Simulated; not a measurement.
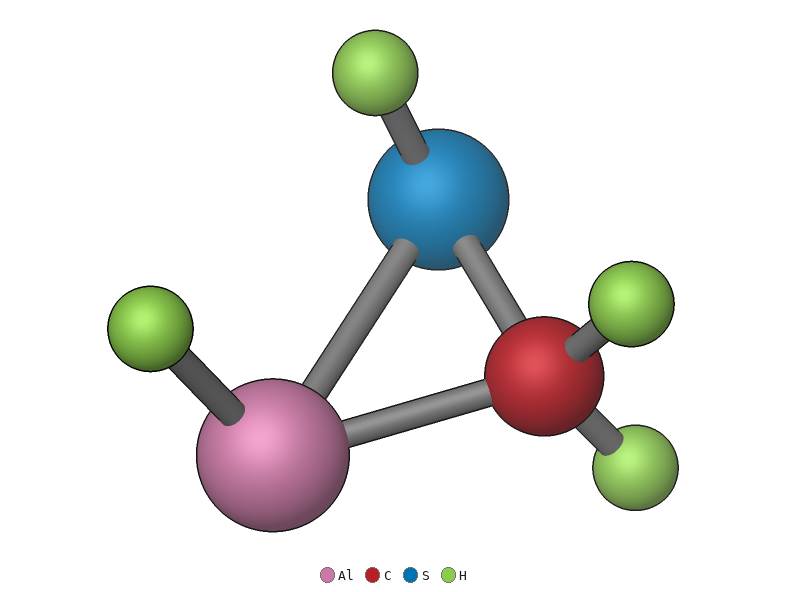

Rendered structure (ball-and-stick style).

Charge 0, doublet. Computed geometry: PBE0-D4/def2-TZVP optimisation. No frequency run is at hand to confirm it as a minimum.

Question: Count the atoms of each element.

Answer: CH₄AlS, 7 atoms: 1 carbon, 4 hydrogen, 1 aluminium and 1 sulfur.

Question: How many sets of symmetry-equivalent atoms are there?

Answer: 7: 1 Al, 1 C, 1 S, 1 H, 1 H, 1 H, 1 H.

Cost: a run of the PBE0-D4/def2-TZVP relaxation behind this (7 atoms in its input) took 35 s on 2 threads of Arm Neoverse V2. The host was shared, and the program was a development build.
